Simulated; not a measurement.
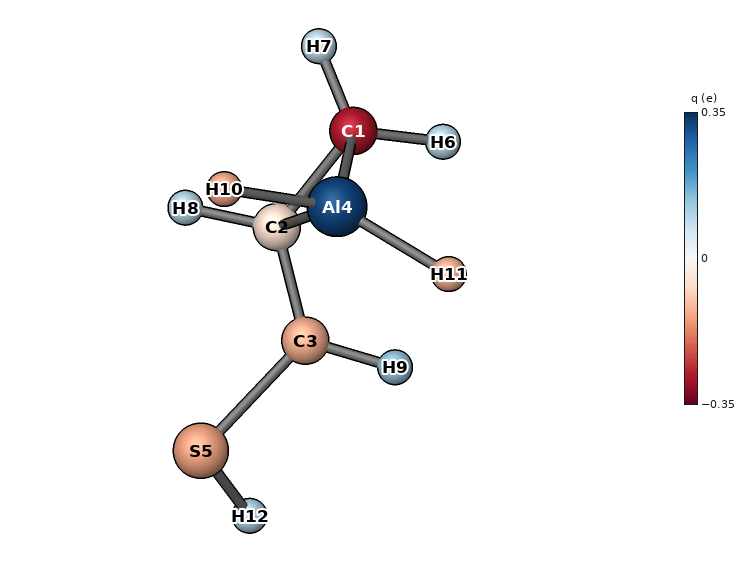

Atoms are coloured by their Mulliken charges. The computed structure is the end point of a PBE0-D4/def2-TZVP optimisation. No frequency run is at hand to confirm it as a minimum. Level of theory: RKS PBE-D4/def2-TZVPP.

Give the Mulliken charges atom by atom.

```
atom  value (e)
  C1      −0.28
  C2      −0.05
  C3      −0.12
 Al4       0.32
  S5      −0.14
  H6       0.09
  H7       0.09
  H8       0.10
  H9       0.14
 H10      −0.13
 H11      −0.12
 H12       0.11
```

Mulliken values depend strongly on the basis set and can even reverse the polarity of a bond.

Cost: the PBE-D4/def2-TZVPP single point behind this (12 atoms in its input) took 2.4 s of wall time on 4 threads of Arm Neoverse V2. The host was shared, so the time is rough. The program was a development build.
